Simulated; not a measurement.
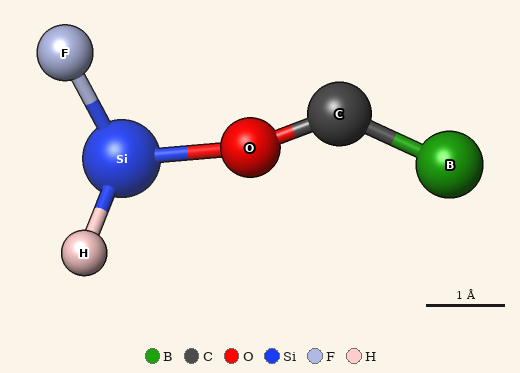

Fig. 1: The input geometry (ball-and-stick view, seen on its broad side).

# CHBFOSi (charge +1): molecular dynamics (part 1 of 5)

System: CHBFOSi, charge +1, SMILES B#CO[SiH+]F.
Method: RKS PBE-D4/def2-SVP.

It belongs to a series of runs on one base structure; here: dynamics from the start.

Input file
```yaml
crystal:
  periodic: [false, false, false]
  atoms:
    - { symbol: B, position_ang: [1.010188, -2.564803, 1.14648] }
    - { symbol: C, position_ang: [0.546484, -1.536556, 0.072192] }
    - { symbol: O, position_ang: [0.221691, -0.352734, 0.099944] }
    - { symbol: Si, position_ang: [-0.85773, 1.063244, -0.16164] }
    - { symbol: F, position_ang: [-0.834543, 1.281045, -1.754564] }
    - { symbol: H, position_ang: [-0.08608, 2.109795, 0.597568] }
total_charge: 1
basis:
  gaussian: { orbitals: def2-SVP }
hamiltonian:
  xc: pbe
  dispersion: d4
md:
  timestep: 0.5
  n_steps: 150
  ensemble: nvt_langevin
  temperature: 500.0
  initial_velocities: maxwell_boltzmann
  seed: 703392
  friction: 0.005
  temperature_schedule:
    - { n_steps: 37, end_temperature: 500.0 }
    - { n_steps: 113, end_temperature: 10.0 }
```

Run as:
```bash
dft run input.yaml --threads 1 --pin off --max-ram 2048MiB --backend cpu --events-out ev --progress --plain --runs-dir out
```

Output
```
Engine: dft, aarch64-unknown-linux-gnu
Functional definition: PBE
  parameter kappa = 0.804
  parameter beta = 0.06672455060314922
  exchange = pbe_x(kappa = kappa, mu = beta*pi^2/3)
  correlation = pbe_c(beta = beta)
857 factors; their error is unknown
mean field evaluation 1: about -14295.9058 eV, gradient 1.3e2 eV
mean field evaluation 2: about -13915.8784 eV, gradient 3.1e2 eV
mean field evaluation 4: about -14283.3074 eV, gradient 1.4e2 eV
mean field evaluation 8: about -14334.9947 eV, gradient 2.5e1 eV
mean field evaluation 16: about -14339.0653 eV, gradient 9.5e-2 eV
mean field evaluation 32: about -14337.1479 eV, gradient 4.1e0 eV
mean field -14339.06533427 eV, -526.9509316668 hartree, gradient 1.7e-5 eV, S^2 0.000000; 4 other end points of the search recorded, 0 dependent functions left out
the calculation of the forces begins
reference -14339.06536875 eV, -526.9509329340 hartree; 21, 21 occupied and 58, 58 virtual orbitals, 857 factors
md step     0: t =     0.00 fs  T =   416.7 K (target 500.0 K)  F+E_penalty+E_count = -14339.18182935 eV  E_kin = 0.323150 eV  (154 SCF iters)
these checks for a lower state are left out or cut short: starts, cluster_reference, orbital_swaps, neighbouring_geometries, increment
857 factors; their error is unknown
mean field -14339.06381351 eV, -526.9508757800 hartree, gradient 2.2e-5 eV, S^2 0.000000; 0 other end points of the search recorded, 0 dependent functions left out
the calculation of the forces begins
reference -14339.06384797 eV, -526.9508770464 hartree; 21, 21 occupied and 58, 58 virtual orbitals, 857 factors
md step     1: t =     0.50 fs  T =   409.6 K (target 500.0 K)  F+E_penalty+E_count = -14339.18039784 eV  E_kin = 0.317637 eV  (36 SCF iters, 3 dispersion substeps)
[... from here on the SCF iterations and repeated set-up lines of each step are left out, up to the last step ...]
md step     2: t =     1.00 fs  T =   384.6 K (target 500.0 K)  F+E_penalty+E_count = -14339.17620796 eV  E_kin = 0.298317 eV  (36 SCF iters, 3 dispersion substeps)
md step     3: t =     1.50 fs  T =   366.2 K (target 500.0 K)  F+E_penalty+E_count = -14339.16940954 eV  E_kin = 0.283982 eV  (35 SCF iters, 3 dispersion substeps)
md step     4: t =     2.00 fs  T =   348.2 K (target 500.0 K)  F+E_penalty+E_count = -14339.16093045 eV  E_kin = 0.270024 eV  (35 SCF iters, 3 dispersion substeps)
md step     5: t =     2.50 fs  T =   309.8 K (target 500.0 K)  F+E_penalty+E_count = -14339.15210994 eV  E_kin = 0.240232 eV  (36 SCF iters, 3 dispersion substeps)
md step     6: t =     3.00 fs  T =   310.7 K (target 500.0 K)  F+E_penalty+E_count = -14339.14376131 eV  E_kin = 0.240977 eV  (36 SCF iters, 3 dispersion substeps)
md step     7: t =     3.50 fs  T =   316.6 K (target 500.0 K)  F+E_penalty+E_count = -14339.13584430 eV  E_kin = 0.245574 eV  (36 SCF iters, 3 dispersion substeps)
md step     8: t =     4.00 fs  T =   285.9 K (target 500.0 K)  F+E_penalty+E_count = -14339.12899254 eV  E_kin = 0.221735 eV  (36 SCF iters, 3 dispersion substeps)
md step     9: t =     4.50 fs  T =   278.2 K (target 500.0 K)  F+E_penalty+E_count = -14339.12439192 eV  E_kin = 0.215786 eV  (36 SCF iters, 3 dispersion substeps)
md step    10: t =     5.00 fs  T =   285.0 K (target 500.0 K)  F+E_penalty+E_count = -14339.12120736 eV  E_kin = 0.221069 eV  (36 SCF iters, 3 dispersion substeps)
md step    11: t =     5.50 fs  T =   285.0 K (target 500.0 K)  F+E_penalty+E_count = -14339.11851502 eV  E_kin = 0.221022 eV  (35 SCF iters, 3 dispersion substeps)
md step    12: t =     6.00 fs  T =   293.8 K (target 500.0 K)  F+E_penalty+E_count = -14339.11674862 eV  E_kin = 0.227879 eV  (35 SCF iters, 3 dispersion substeps)
md step    13: t =     6.50 fs  T =   281.8 K (target 500.0 K)  F+E_penalty+E_count = -14339.11617358 eV  E_kin = 0.218522 eV  (35 SCF iters, 3 dispersion substeps)
md step    14: t =     7.00 fs  T =   300.9 K (target 500.0 K)  F+E_penalty+E_count = -14339.11579004 eV  E_kin = 0.233349 eV  (36 SCF iters, 3 dispersion substeps)
md step    15: t =     7.50 fs  T =   295.4 K (target 500.0 K)  F+E_penalty+E_count = -14339.11449061 eV  E_kin = 0.229101 eV  (35 SCF iters, 3 dispersion substeps)
md step    16: t =     8.00 fs  T =   304.4 K (target 500.0 K)  F+E_penalty+E_count = -14339.11219974 eV  E_kin = 0.236102 eV  (36 SCF iters, 3 dispersion substeps)
md step    17: t =     8.50 fs  T =   293.4 K (target 500.0 K)  F+E_penalty+E_count = -14339.10851469 eV  E_kin = 0.227547 eV  (37 SCF iters, 3 dispersion substeps)
md step    18: t =     9.00 fs  T =   290.5 K (target 500.0 K)  F+E_penalty+E_count = -14339.10336701 eV  E_kin = 0.225303 eV  (36 SCF iters, 3 dispersion substeps)
md step    19: t =     9.50 fs  T =   294.2 K (target 500.0 K)  F+E_penalty+E_count = -14339.09663990 eV  E_kin = 0.228134 eV  (36 SCF iters, 3 dispersion substeps)
md step    20: t =    10.00 fs  T =   291.8 K (target 500.0 K)  F+E_penalty+E_count = -14339.08834636 eV  E_kin = 0.226339 eV  (36 SCF iters, 3 dispersion substeps)
md step    21: t =    10.50 fs  T =   271.0 K (target 500.0 K)  F+E_penalty+E_count = -14339.07883670 eV  E_kin = 0.210202 eV  (35 SCF iters, 3 dispersion substeps)
md step    22: t =    11.00 fs  T =   239.1 K (target 500.0 K)  F+E_penalty+E_count = -14339.06918002 eV  E_kin = 0.185453 eV  (36 SCF iters, 3 dispersion substeps)
md step    23: t =    11.50 fs  T =   235.5 K (target 500.0 K)  F+E_penalty+E_count = -14339.05959296 eV  E_kin = 0.182668 eV  (36 SCF iters, 3 dispersion substeps)
md step    24: t =    12.00 fs  T =   242.4 K (target 500.0 K)  F+E_penalty+E_count = -14339.05039841 eV  E_kin = 0.188002 eV  (36 SCF iters, 3 dispersion substeps)
md step    25: t =    12.50 fs  T =   237.8 K (target 500.0 K)  F+E_penalty+E_count = -14339.04283789 eV  E_kin = 0.184437 eV  (37 SCF iters, 3 dispersion substeps)
md step    26: t =    13.00 fs  T =   236.4 K (target 500.0 K)  F+E_penalty+E_count = -14339.03817745 eV  E_kin = 0.183345 eV  (35 SCF iters, 3 dispersion substeps)
md step    27: t =    13.50 fs  T =   247.9 K (target 500.0 K)  F+E_penalty+E_count = -14339.03649774 eV  E_kin = 0.192224 eV  (36 SCF iters, 3 dispersion substeps)
md step    28: t =    14.00 fs  T =   240.9 K (target 500.0 K)  F+E_penalty+E_count = -14339.03612558 eV  E_kin = 0.186839 eV  (37 SCF iters, 3 dispersion substeps)
md step    29: t =    14.50 fs  T =   224.1 K (target 500.0 K)  F+E_penalty+E_count = -14339.03658834 eV  E_kin = 0.173812 eV  (37 SCF iters, 3 dispersion substeps)
md step    30: t =    15.00 fs  T =   213.8 K (target 500.0 K)  F+E_penalty+E_count = -14339.03778476 eV  E_kin = 0.165845 eV  (36 SCF iters, 3 dispersion substeps)
md step    31: t =    15.50 fs  T =   208.3 K (target 500.0 K)  F+E_penalty+E_count = -14339.03922901 eV  E_kin = 0.161555 eV  (37 SCF iters, 3 dispersion substeps)
md step    32: t =    16.00 fs  T =   197.6 K (target 500.0 K)  F+E_penalty+E_count = -14339.04094397 eV  E_kin = 0.153224 eV  (36 SCF iters, 3 dispersion substeps)
md step    33: t =    16.50 fs  T =   184.5 K (target 500.0 K)  F+E_penalty+E_count = -14339.04236670 eV  E_kin = 0.143129 eV  (36 SCF iters, 3 dispersion substeps)
md step    34: t =    17.00 fs  T =   205.7 K (target 500.0 K)  F+E_penalty+E_count = -14339.04357764 eV  E_kin = 0.159537 eV  (36 SCF iters, 3 dispersion substeps)
md step    35: t =    17.50 fs  T =   198.5 K (target 500.0 K)  F+E_penalty+E_count = -14339.04457950 eV  E_kin = 0.153912 eV  (36 SCF iters, 3 dispersion substeps)
md step    36: t =    18.00 fs  T =   192.1 K (target 500.0 K)  F+E_penalty+E_count = -14339.04509847 eV  E_kin = 0.148991 eV  (36 SCF iters, 3 dispersion substeps)
md step    37: t =    18.50 fs  T =   208.0 K (target 500.0 K)  F+E_penalty+E_count = -14339.04543580 eV  E_kin = 0.161325 eV  (36 SCF iters, 3 dispersion substeps)
md step    38: t =    19.00 fs  T =   205.5 K (target 497.8 K)  F+E_penalty+E_count = -14339.04478814 eV  E_kin = 0.159395 eV  (37 SCF iters, 3 dispersion substeps)
md step    39: t =    19.50 fs  T =   213.0 K (target 493.5 K)  F+E_penalty+E_count = -14339.04353986 eV  E_kin = 0.165225 eV  (38 SCF iters, 3 dispersion substeps)
md step    40: t =    20.00 fs  T =   211.2 K (target 489.2 K)  F+E_penalty+E_count = -14339.04263272 eV  E_kin = 0.163777 eV  (37 SCF iters, 3 dispersion substeps)
md step    41: t =    20.50 fs  T =   210.6 K (target 484.8 K)  F+E_penalty+E_count = -14339.04233638 eV  E_kin = 0.163315 eV  (35 SCF iters, 3 dispersion substeps)
md step    42: t =    21.00 fs  T =   206.9 K (target 480.5 K)  F+E_penalty+E_count = -14339.04240445 eV  E_kin = 0.160441 eV  (37 SCF iters, 3 dispersion substeps)
md step    43: t =    21.50 fs  T =   230.4 K (target 476.2 K)  F+E_penalty+E_count = -14339.04254972 eV  E_kin = 0.178697 eV  (36 SCF iters, 3 dispersion substeps)
md step    44: t =    22.00 fs  T =   227.4 K (target 471.8 K)  F+E_penalty+E_count = -14339.04346370 eV  E_kin = 0.176346 eV  (36 SCF iters, 3 dispersion substeps)
md step    45: t =    22.50 fs  T =   224.5 K (target 467.5 K)  F+E_penalty+E_count = -14339.04514212 eV  E_kin = 0.174122 eV  (36 SCF iters, 3 dispersion substeps)
md step    46: t =    23.00 fs  T =   237.1 K (target 463.1 K)  F+E_penalty+E_count = -14339.04702378 eV  E_kin = 0.183882 eV  (36 SCF iters, 3 dispersion substeps)
md step    47: t =    23.50 fs  T =   230.9 K (target 458.8 K)  F+E_penalty+E_count = -14339.04885448 eV  E_kin = 0.179090 eV  (36 SCF iters, 3 dispersion substeps)
md step    48: t =    24.00 fs  T =   214.8 K (target 454.5 K)  F+E_penalty+E_count = -14339.05016839 eV  E_kin = 0.166581 eV  (36 SCF iters, 3 dispersion substeps)
md step    49: t =    24.50 fs  T =   214.1 K (target 450.1 K)  F+E_penalty+E_count = -14339.05080045 eV  E_kin = 0.166053 eV  (36 SCF iters, 3 dispersion substeps)
md step    50: t =    25.00 fs  T =   208.4 K (target 445.8 K)  F+E_penalty+E_count = -14339.05022550 eV  E_kin = 0.161651 eV  (36 SCF iters, 3 dispersion substeps)
md step    51: t =    25.50 fs  T =   196.4 K (target 441.5 K)  F+E_penalty+E_count = -14339.04814280 eV  E_kin = 0.152301 eV  (36 SCF iters, 3 dispersion substeps)
md step    52: t =    26.00 fs  T =   212.7 K (target 437.1 K)  F+E_penalty+E_count = -14339.04453640 eV  E_kin = 0.164946 eV  (35 SCF iters, 3 dispersion substeps)
md step    53: t =    26.50 fs  T =   193.3 K (target 432.8 K)  F+E_penalty+E_count = -14339.03910123 eV  E_kin = 0.149915 eV  (36 SCF iters, 3 dispersion substeps)
md step    54: t =    27.00 fs  T =   180.4 K (target 428.5 K)  F+E_penalty+E_count = -14339.03281847 eV  E_kin = 0.139873 eV  (36 SCF iters, 3 dispersion substeps)
md step    55: t =    27.50 fs  T =   178.4 K (target 424.1 K)  F+E_penalty+E_count = -14339.02615127 eV  E_kin = 0.138358 eV  (36 SCF iters, 3 dispersion substeps)
md step    56: t =    28.00 fs  T =   178.3 K (target 419.8 K)  F+E_penalty+E_count = -14339.01972752 eV  E_kin = 0.138270 eV  (37 SCF iters, 3 dispersion substeps)
md step    57: t =    28.50 fs  T =   181.6 K (target 415.4 K)  F+E_penalty+E_count = -14339.01459821 eV  E_kin = 0.140852 eV  (38 SCF iters, 3 dispersion substeps)
md step    58: t =    29.00 fs  T =   184.4 K (target 411.1 K)  F+E_penalty+E_count = -14339.01111798 eV  E_kin = 0.142979 eV  (37 SCF iters, 3 dispersion substeps)
md step    59: t =    29.50 fs  T =   201.6 K (target 406.8 K)  F+E_penalty+E_count = -14339.01027261 eV  E_kin = 0.156352 eV  (36 SCF iters, 3 dispersion substeps)
md step    60: t =    30.00 fs  T =   199.4 K (target 402.4 K)  F+E_penalty+E_count = -14339.01201555 eV  E_kin = 0.154628 eV  (37 SCF iters, 3 dispersion substeps)
md step    61: t =    30.50 fs  T =   213.2 K (target 398.1 K)  F+E_penalty+E_count = -14339.01555601 eV  E_kin = 0.165360 eV  (37 SCF iters, 3 dispersion substeps)
md step    62: t =    31.00 fs  T =   217.4 K (target 393.8 K)  F+E_penalty+E_count = -14339.01994154 eV  E_kin = 0.168607 eV  (36 SCF iters, 3 dispersion substeps)
md step    63: t =    31.50 fs  T =   212.0 K (target 389.4 K)  F+E_penalty+E_count = -14339.02364132 eV  E_kin = 0.164451 eV  (36 SCF iters, 3 dispersion substeps)
md step    64: t =    32.00 fs  T =   222.8 K (target 385.1 K)  F+E_penalty+E_count = -14339.02570520 eV  E_kin = 0.172821 eV  (37 SCF iters, 3 dispersion substeps)
md step    65: t =    32.50 fs  T =   226.5 K (target 380.8 K)  F+E_penalty+E_count = -14339.02587903 eV  E_kin = 0.175678 eV  (37 SCF iters, 3 dispersion substeps)
md step    66: t =    33.00 fs  T =   220.1 K (target 376.4 K)  F+E_penalty+E_count = -14339.02415820 eV  E_kin = 0.170723 eV  (36 SCF iters, 3 dispersion substeps)
md step    67: t =    33.50 fs  T =   196.7 K (target 372.1 K)  F+E_penalty+E_count = -14339.02111079 eV  E_kin = 0.152529 eV  (36 SCF iters, 3 dispersion substeps)
md step    68: t =    34.00 fs  T =   195.7 K (target 367.7 K)  F+E_penalty+E_count = -14339.01691053 eV  E_kin = 0.151798 eV  (36 SCF iters, 3 dispersion substeps)
md step    69: t =    34.50 fs  T =   207.3 K (target 363.4 K)  F+E_penalty+E_count = -14339.01233305 eV  E_kin = 0.160792 eV  (36 SCF iters, 3 dispersion substeps)
md step    70: t =    35.00 fs  T =   205.7 K (target 359.1 K)  F+E_penalty+E_count = -14339.00857815 eV  E_kin = 0.159526 eV  (37 SCF iters, 3 dispersion substeps)
md step    71: t =    35.50 fs  T =   178.1 K (target 354.7 K)  F+E_penalty+E_count = -14339.00577532 eV  E_kin = 0.138134 eV  (37 SCF iters, 3 dispersion substeps)
md step    72: t =    36.00 fs  T =   186.9 K (target 350.4 K)  F+E_penalty+E_count = -14339.00448249 eV  E_kin = 0.144986 eV  (36 SCF iters, 3 dispersion substeps)
md step    73: t =    36.50 fs  T =   186.7 K (target 346.1 K)  F+E_penalty+E_count = -14339.00537709 eV  E_kin = 0.144759 eV  (37 SCF iters, 3 dispersion substeps)
md step    74: t =    37.00 fs  T =   192.8 K (target 341.7 K)  F+E_penalty+E_count = -14339.00841203 eV  E_kin = 0.149511 eV  (37 SCF iters, 3 dispersion substeps)
md step    75: t =    37.50 fs  T =   225.2 K (target 337.4 K)  F+E_penalty+E_count = -14339.01404970 eV  E_kin = 0.174679 eV  (35 SCF iters, 3 dispersion substeps)
md step    76: t =    38.00 fs  T =   245.9 K (target 333.1 K)  F+E_penalty+E_count = -14339.02198850 eV  E_kin = 0.190710 eV  (37 SCF iters, 3 dispersion substeps)
md step    77: t =    38.50 fs  T =   248.2 K (target 328.7 K)  F+E_penalty+E_count = -14339.03127285 eV  E_kin = 0.192528 eV  (36 SCF iters, 3 dispersion substeps)
md step    78: t =    39.00 fs  T =   235.8 K (target 324.4 K)  F+E_penalty+E_count = -14339.04115648 eV  E_kin = 0.182860 eV  (37 SCF iters, 3 dispersion substeps)
md step    79: t =    39.50 fs  T =   255.0 K (target 320.0 K)  F+E_penalty+E_count = -14339.05100765 eV  E_kin = 0.197778 eV  (37 SCF iters, 3 dispersion substeps)
md step    80: t =    40.00 fs  T =   271.8 K (target 315.7 K)  F+E_penalty+E_count = -14339.06000456 eV  E_kin = 0.210769 eV  (36 SCF iters, 3 dispersion substeps)
md step    81: t =    40.50 fs  T =   287.7 K (target 311.4 K)  F+E_penalty+E_count = -14339.06687782 eV  E_kin = 0.223152 eV  (126 SCF iters, 3 dispersion substeps)
md step    82: t =    41.00 fs  T =   291.1 K (target 307.0 K)  F+E_penalty+E_count = -14339.07108713 eV  E_kin = 0.225782 eV  (36 SCF iters, 3 dispersion substeps)
md step    83: t =    41.50 fs  T =   281.7 K (target 302.7 K)  F+E_penalty+E_count = -14339.07276799 eV  E_kin = 0.218479 eV  (37 SCF iters, 3 dispersion substeps)
md step    84: t =    42.00 fs  T =   287.5 K (target 298.4 K)  F+E_penalty+E_count = -14339.07226884 eV  E_kin = 0.223008 eV  (37 SCF iters, 3 dispersion substeps)
md step    85: t =    42.50 fs  T =   268.3 K (target 294.0 K)  F+E_penalty+E_count = -14339.06995388 eV  E_kin = 0.208117 eV  (36 SCF iters, 3 dispersion substeps)
md step    86: t =    43.00 fs  T =   272.8 K (target 289.7 K)  F+E_penalty+E_count = -14339.06728835 eV  E_kin = 0.211581 eV  (37 SCF iters, 3 dispersion substeps)
md step    87: t =    43.50 fs  T =   267.6 K (target 285.4 K)  F+E_penalty+E_count = -14339.06553150 eV  E_kin = 0.207538 eV  (36 SCF iters, 3 dispersion substeps)
md step    88: t =    44.00 fs  T =   272.9 K (target 281.0 K)  F+E_penalty+E_count = -14339.06577872 eV  E_kin = 0.211679 eV  (37 SCF iters, 3 dispersion substeps)
md step    89: t =    44.50 fs  T =   283.7 K (target 276.7 K)  F+E_penalty+E_count = -14339.06865458 eV  E_kin = 0.219990 eV  (37 SCF iters, 3 dispersion substeps)
md step    90: t =    45.00 fs  T =   279.7 K (target 272.3 K)  F+E_penalty+E_count = -14339.07410616 eV  E_kin = 0.216927 eV  (35 SCF iters, 3 dispersion substeps)
md step    91: t =    45.50 fs  T =   278.9 K (target 268.0 K)  F+E_penalty+E_count = -14339.08161863 eV  E_kin = 0.216323 eV  (36 SCF iters, 3 dispersion substeps)
md step    92: t =    46.00 fs  T =   294.7 K (target 263.7 K)  F+E_penalty+E_count = -14339.09031106 eV  E_kin = 0.228543 eV  (36 SCF iters, 3 dispersion substeps)
md step    93: t =    46.50 fs  T =   307.5 K (target 259.3 K)  F+E_penalty+E_count = -14339.09910753 eV  E_kin = 0.238506 eV  (36 SCF iters, 3 dispersion substeps)
md step    94: t =    47.00 fs  T =   317.6 K (target 255.0 K)  F+E_penalty+E_count = -14339.10684901 eV  E_kin = 0.246292 eV  (36 SCF iters, 3 dispersion substeps)
md step    95: t =    47.50 fs  T =   332.6 K (target 250.7 K)  F+E_penalty+E_count = -14339.11258626 eV  E_kin = 0.257914 eV  (35 SCF iters, 3 dispersion substeps)
md step    96: t =    48.00 fs  T =   342.6 K (target 246.3 K)  F+E_penalty+E_count = -14339.11547614 eV  E_kin = 0.265739 eV  (36 SCF iters, 3 dispersion substeps)
md step    97: t =    48.50 fs  T =   334.5 K (target 242.0 K)  F+E_penalty+E_count = -14339.11518440 eV  E_kin = 0.259447 eV  (36 SCF iters)
md step    98: t =    49.00 fs  T =   356.2 K (target 237.7 K)  F+E_penalty+E_count = -14339.11201844 eV  E_kin = 0.276267 eV  (36 SCF iters)
```

Timing: the PBE-D4/def2-SVP dynamics run behind this (6 atoms in its input) took 4.6 min of wall time on one thread of Arm Neoverse V2, with a peak memory of 0.11 GiB. The host was shared, and the program was a development build.
